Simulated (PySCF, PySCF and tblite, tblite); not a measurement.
# C₄H₈N₂O: a path driven as rotation about a bond, and NMR exchange

How fast is rotation about a bond in C₄H₈N₂O (`[H]/N=C/C(=O)N(C)C`), and when do the exchanging lines merge?

Programs: PySCF 2.14.0 with density-fitted response routines of our own, and tblite 0.8.0. All values are computed, except where a source is named. Atoms count from 0 throughout.

## Step 1: The starting structure

15 atoms, charge 0, multiplicity 1; geometry from: force field or distance geometry start.

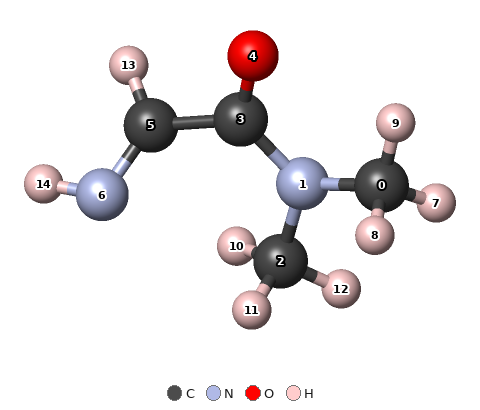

The starting geometry (carbon dark grey, nitrogen light blue, oxygen red, hydrogen pink), atoms numbered.

## Step 2: GFN2-xTB relaxation, start minimum

Job settings and geometry (Å):

```
{"job": {"xc": "GFN2-xTB", "basis": "xTB", "kind": "relax"}, "charge": 0, "multiplicity": 1}
C     -1.885500    -0.677900    -0.032200
N     -0.567600    -0.097500    -0.091100
C     -0.447400     1.322600     0.170300
C      0.524300    -0.961100    -0.014800
O      0.467900    -2.191000    -0.106600
C      1.898800    -0.386400     0.187100
N      2.192200     0.425300     1.155800
H     -2.541800    -0.121000    -0.710400
H     -2.269400    -0.592000     0.992200
H     -1.896000    -1.731000    -0.315000
H      0.465700     1.726900    -0.253400
H     -0.487900     1.497900     1.247900
H     -1.300500     1.843900    -0.299300
H      2.658200    -0.724000    -0.545700
H      3.184700     0.673200     1.114300
```

Started as:

```
> OMP_NUM_THREADS=1 python ens_run.py task.json out
```

This one command runs the whole study; its stages follow in the order run.

The log of the run:

```text
step      E/eV     max force
  0    -612.62159    2.675
  1    -612.71656    2.571
  2    -612.76719    0.469
  3    -612.78419    0.346
  4    -612.80107    0.349
  5    -612.80947    0.349
  6    -612.81910    0.269
  7    -612.82497    0.256
  8    -612.82909    0.141
  9    -612.83115    0.141
 10    -612.83283    0.104
 11    -612.83472    0.128
 12    -612.83715    0.144
 13    -612.83939    0.128
 14    -612.84083    0.103
 15    -612.84173    0.097
 16    -612.84264    0.091
 17    -612.84362    0.092
 18    -612.84452    0.087
 19    -612.84529    0.084
 20    -612.84608    0.080
 21    -612.84693    0.092
 22    -612.84774    0.076
 23    -612.84843    0.075
 24    -612.84912    0.084
 25    -612.84991    0.087
 26    -612.85070    0.101
 27    -612.85136    0.082
 28    -612.85187    0.058
 29    -612.85241    0.087
 30    -612.85314    0.097
 31    -612.85410    0.077
 32    -612.85518    0.104
 33    -612.85630    0.112
 34    -612.85752    0.095
 35    -612.85857    0.081
 36    -612.85932    0.075
 37    -612.86000    0.061
 38    -612.86071    0.064
 39    -612.86141    0.074
 40    -612.86194    0.098
 41    -612.86263    0.079
 42    -612.86330    0.082
 43    -612.86410    0.083
 44    -612.86448    0.059
 45    -612.86476    0.038
 46    -612.86493    0.034
 47    -612.86512    0.044
 48    -612.86529    0.047
 49    -612.86544    0.032
 50    -612.86556    0.036
 51    -612.86572    0.037
 52    -612.86596    0.046
 53    -612.86629    0.058
 54    -612.86667    0.049
 55    -612.86703    0.041
 56    -612.86736    0.045
 57    -612.86769    0.049
 58    -612.86803    0.070
 59    -612.86837    0.043
 60    -612.86860    0.034
 61    -612.86875    0.035
 62    -612.86898    0.042
 63    -612.86925    0.050
 64    -612.86960    0.053
 65    -612.86997    0.054
 66    -612.87036    0.055
 67    -612.87067    0.058
 68    -612.87087    0.039
 69    -612.87097    0.027
 70    -612.87103    0.018
 71    -612.87107    0.012
 72    -612.87109    0.015
 73    -612.87110    0.010
 74    -612.87112    0.011
 75    -612.87114    0.014
 76    -612.87118    0.018
 77    -612.87124    0.019
 78    -612.87132    0.028
 79    -612.87144    0.034
 80    -612.87163    0.041
 81    -612.87190    0.059
 82    -612.87222    0.060
 83    -612.87252    0.041
 84    -612.87278    0.050
 85    -612.87314    0.056
 86    -612.87346    0.057
 87    -612.87355    0.059
 88    -612.87383    0.042
 89    -612.87401    0.041
 90    -612.87429    0.047
 91    -612.87454    0.070
 92    -612.87489    0.031
 93    -612.87512    0.049
 94    -612.87529    0.039
 95    -612.87543    0.040
 96    -612.87560    0.040
 97    -612.87574    0.024
 98    -612.87582    0.020
 99    -612.87588    0.021
100    -612.87592    0.018
101    -612.87595    0.014
102    -612.87598    0.014
103    -612.87600    0.026
104    -612.87602    0.033
105    -612.87605    0.025
106    -612.87610    0.014
107    -612.87612    0.018
108    -612.87615    0.017
109    -612.87617    0.010
110    -612.87619    0.009
111    -612.87621    0.009
112    -612.87623    0.010
113    -612.87624    0.008
114    -612.87626    0.010
115    -612.87628    0.009
116    -612.87629    0.010
117    -612.87631    0.007
118    -612.87632    0.008
119    -612.87633    0.010
120    -612.87635    0.015
121    -612.87639    0.017
122    -612.87645    0.021
123    -612.87653    0.023
124    -612.87663    0.025
125    -612.87672    0.058
126    -612.87681    0.028
127    -612.87687    0.019
128    -612.87693    0.013
129    -612.87695    0.014
130    -612.87698    0.013
131    -612.87699    0.006
132    -612.87700    0.006
133    -612.87700    0.007
134    -612.87701    0.007
135    -612.87701    0.002
```

Gain 0.255 eV; displacement 0.33 Å root mean square.

## Step 3: Relaxed scan, rotation

Job settings and geometry (Å):

```
{"job": {"xc": "GFN2-xTB", "basis": "xTB", "coordinate": [["t", [3, 5, 6, 14], 0.5], ["t", [13, 5, 6, 14], 0.5]], "kind": "drive"}, "charge": 0, "multiplicity": 1}
C     -1.860502    -0.665654    -0.029192
N     -0.533484    -0.107540     0.101918
C     -0.501995     1.310783     0.347589
C      0.524795    -0.932542    -0.006922
O      0.400543    -2.134179    -0.204599
C      1.924812    -0.404654     0.101980
N      2.256292     0.633707     0.726317
H     -2.394532    -0.174852    -0.845657
H     -2.422072    -0.523846     0.896630
H     -1.770163    -1.729466    -0.238539
H      0.523096     1.656115     0.430407
H     -1.023722     1.533347     1.281855
H     -1.011873     1.835445    -0.465273
H      2.626968    -1.106594    -0.364369
H      3.257424     0.817918     0.766905
```

The log of the run:

```text
point  coordinate     E/eV
  0    102.300     -612.81807
  1    116.600     -612.70385
  2    130.700     -612.46633
  3    145.500     -612.14855
  4    163.100     -611.89956
  5    178.300     -611.89974
  6    193.400     -611.90083
  7    209.300     -611.91977
  8    226.200     -612.27197
  9    240.600     -612.55644
 10    254.700     -612.75788
 11    268.600     -612.84435
```

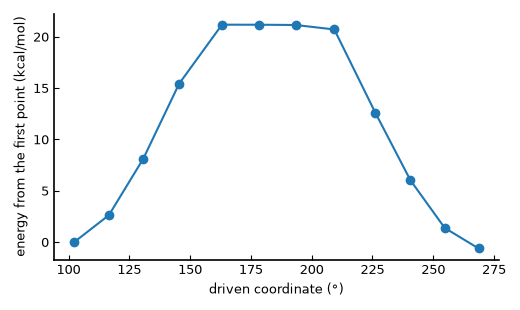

Energy along the scan.

## Step 4: Nudged elastic band, leg 1

The job, as its differences from that of step 3:

```diff
@@ -1,2 +1,2 @@
-{"job": {"xc": "GFN2-xTB", "basis": "xTB", "coordinate": [["t", [3, 5, 6, 14], 0.5], ["t", [13, 5, 6, 14], 0.5]], "kind": "drive"}, "charge": 0, "multiplicity": 1}
+{"job": {"xc": "GFN2-xTB", "basis": "xTB", "kind": "neb"}, "charge": 0, "multiplicity": 1}
 C     -1.860502    -0.665654    -0.029192
```

The log of the run:

```text
image   E - E0 / eV
  0       0.0000
  1       0.0129
  2       0.0321
  3       0.0963
  4       0.0381
  5       0.0121
  6      -0.0030
```

The run did not converge, so its numbers are no properties of the molecule.

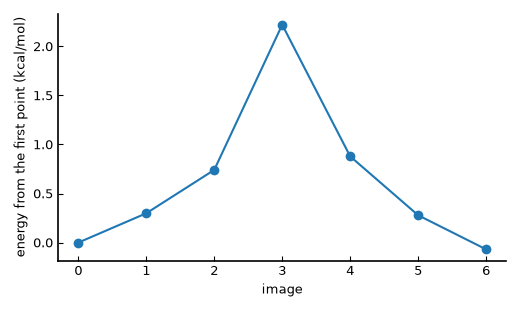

Energy along the band.

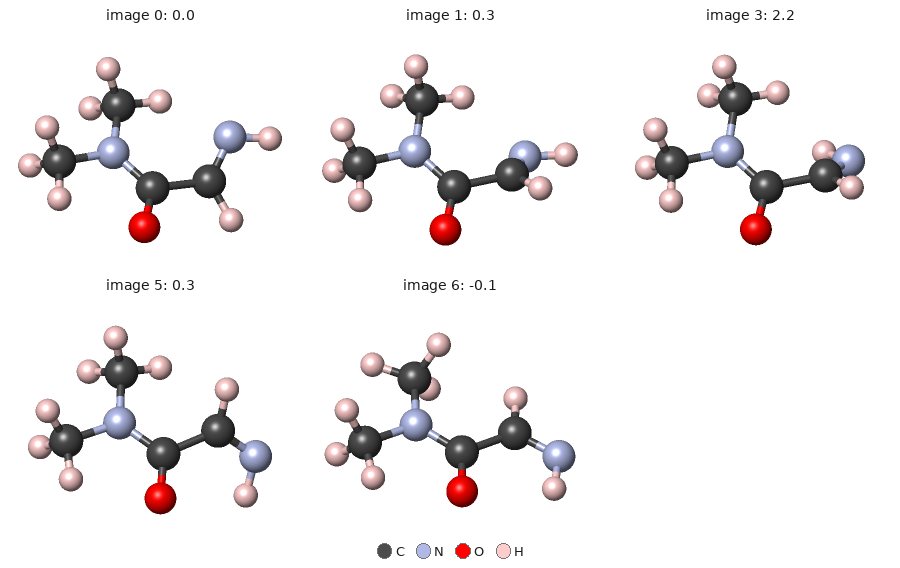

Images along the band, with energies in kcal/mol.

## Step 5: Saddle search, leg 1

Job settings and geometry (Å):

```
{"job": {"xc": "GFN2-xTB", "basis": "xTB", "kind": "saddle"}, "charge": 0, "multiplicity": 1}
C     -1.839676    -0.612049    -0.389694
N     -0.522869    -0.126593    -0.042902
C     -0.480120     1.219920     0.464441
C      0.532449    -0.957671    -0.135997
O      0.440794    -2.112431    -0.523031
C      1.917617    -0.470494     0.233781
N      2.451112     0.555380    -0.186710
H     -2.240838    -0.050054    -1.236013
H     -2.515882    -0.502917     0.460899
H     -1.754717    -1.662968    -0.659732
H      0.546686     1.531382     0.626656
H     -1.031716     1.283894     1.407633
H     -0.948709     1.898078    -0.252441
H      2.430905    -1.192882     0.900562
H      3.014965     1.199404    -0.667451
```

The log of the run:

```text
step      E/eV     max force
  0    -611.89956   0.7131
  1    -611.89612   0.4181
  2    -611.89290   0.3189
  3    -611.89491   0.4325
  4    -611.89372   0.3488
  5    -611.88648   0.7652
  6    -611.89872   0.1075
  7    -611.90032   0.0771
  8    -611.90065   0.1219
  9    -611.89994   0.2766
 10    -611.90091   0.0732
 11    -611.90120   0.0228
 12    -611.90128   0.0198
 13    -611.90131   0.0037
lowest wavenumbers (cm-1): -1127.6 61.7 88.3 119.9 151.8 234.6
```

Point group C1; 1 imaginary mode, 1128i cm⁻¹, carried by H14, N6. Steps downhill from it reached both ends.

At the saddle the angle C5–N6–H14 (176°) is nearly straight.

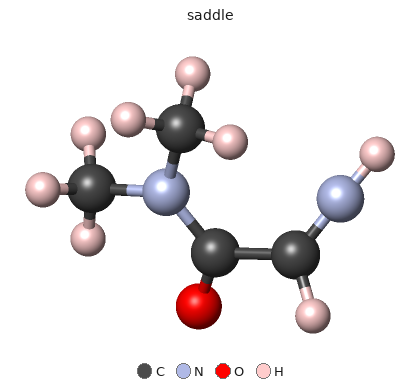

The saddle point.

## Step 6: Shieldings, start: revPBE/pcSseg-1

Job settings and geometry (Å):

```
{"job": {"kind": "nmr", "xc": "revPBE", "basis": "pcSseg-1", "pop": false}, "charge": 0, "multiplicity": 1}
C     -1.860502    -0.665654    -0.029192
N     -0.533484    -0.107540     0.101918
C     -0.501995     1.310783     0.347589
C      0.524795    -0.932542    -0.006922
O      0.400543    -2.134179    -0.204599
C      1.924812    -0.404654     0.101980
N      2.256292     0.633707     0.726317
H     -2.394532    -0.174852    -0.845657
H     -2.422072    -0.523846     0.896630
H     -1.770163    -1.729466    -0.238539
H      0.523096     1.656115     0.430407
H     -1.023722     1.533347     1.281855
H     -1.011873     1.835445    -0.465273
H      2.626968    -1.106594    -0.364369
H      3.257424     0.817918     0.766905
```

The log of the run:

```text
coarse grid: 12520 points
cycle   1  E = -341.5725104133  dE =  9.395e-01  |g| = 9.640e-01  |ddm| = 3.463e+00
cycle   2  E = -339.2584418024  dE =  2.314e+00  |g| = 3.010e+00  |ddm| = 3.684e+00
cycle   3  E = -341.6249413763  dE = -2.366e+00  |g| = 7.249e-01  |ddm| = 3.337e+00
cycle   4  E = -341.7336797727  dE = -1.087e-01  |g| = 3.509e-01  |ddm| = 1.105e+00
cycle   5  E = -341.7515407390  dE = -1.786e-02  |g| = 2.002e-01  |ddm| = 3.463e-01
cycle   6  E = -341.7607984277  dE = -9.258e-03  |g| = 2.628e-02  |ddm| = 1.519e-01
cycle   7  E = -341.7609640263  dE = -1.656e-04  |g| = 8.534e-03  |ddm| = 2.742e-02
cycle   8  E = -341.7609757521  dE = -1.173e-05  |g| = 4.154e-03  |ddm| = 9.585e-03
cycle   9  E = -341.7609792917  dE = -3.540e-06  |g| = 1.183e-03  |ddm| = 3.953e-03
final grid: 121000 points
cycle  10  E = -341.8173217761  dE = -1.823e-05  |g| = 1.904e-02  |ddm| = 3.796e-02
cycle  11  E = -341.8167565683  dE =  5.652e-04  |g| = 5.554e-02  |ddm| = 5.732e-02
cycle  12  E = -341.8173761159  dE = -6.195e-04  |g| = 9.531e-03  |ddm| = 4.985e-02
cycle  13  E = -341.8173965749  dE = -2.046e-05  |g| = 1.312e-03  |ddm| = 7.911e-03
cycle  14  E = -341.8173968744  dE = -2.995e-07  |g| = 5.180e-04  |ddm| = 1.246e-03
cycle  15  E = -341.8173969397  dE = -6.531e-08  |g| = 4.932e-05  |ddm| = 5.090e-04
cycle  16  E = -341.8173969401  dE = -3.947e-10  |g| = 3.198e-05  |ddm| = 6.889e-05
cycle  17  E = -341.8173969403  dE = -1.858e-10  |g| = 1.456e-05  |ddm| = 3.539e-05
converged SCF energy = -341.8173969403

GIAO shielding tensors (ppm)
atom      isotropic    diamagn.    paramagn.     s11        s22        s33       span
  0 C      146.178     246.384    -100.206    118.743    139.092    180.698     61.956
  1 N      132.573     331.236    -198.663     35.499    168.230    193.991    158.493
  2 C      146.000     247.696    -101.696    121.908    136.344    179.748     57.840
  3 C       24.722     247.554    -222.832    -61.513     43.254     92.426    153.939
  4 O      -94.207     400.889    -495.096   -396.165   -201.736    315.280    711.445
  5 C       13.158     249.453    -236.296    -86.811     31.652     94.632    181.443
  6 N      -98.503     321.949    -420.452   -474.385    -42.048    220.923    695.308
  7 H       29.556      29.953      -0.397     25.459     27.770     35.439      9.980
  8 H       29.420      29.608      -0.188     25.264     27.629     35.368     10.104
  9 H       26.688      30.535      -3.847     21.523     27.338     31.203      9.679
 10 H       24.833      30.528      -5.694     17.089     25.667     31.744     14.655
 11 H       29.056      30.488      -1.432     25.402     26.927     34.839      9.437
 12 H       29.319      30.902      -1.583     25.439     27.336     35.183      9.743
 13 H       23.344      28.475      -5.131     20.781     22.750     26.501      5.720
 14 H       19.922      28.607      -8.685      9.895     24.458     25.413     15.518
```

Wall time 28 s (1 thread of Arm Neoverse V1, shared host); peak memory 0.52 GiB.

Key values: HOMO -5.60 eV, LUMO -2.27 eV; dipole 2.53 D.

[end of part 1 of 2]
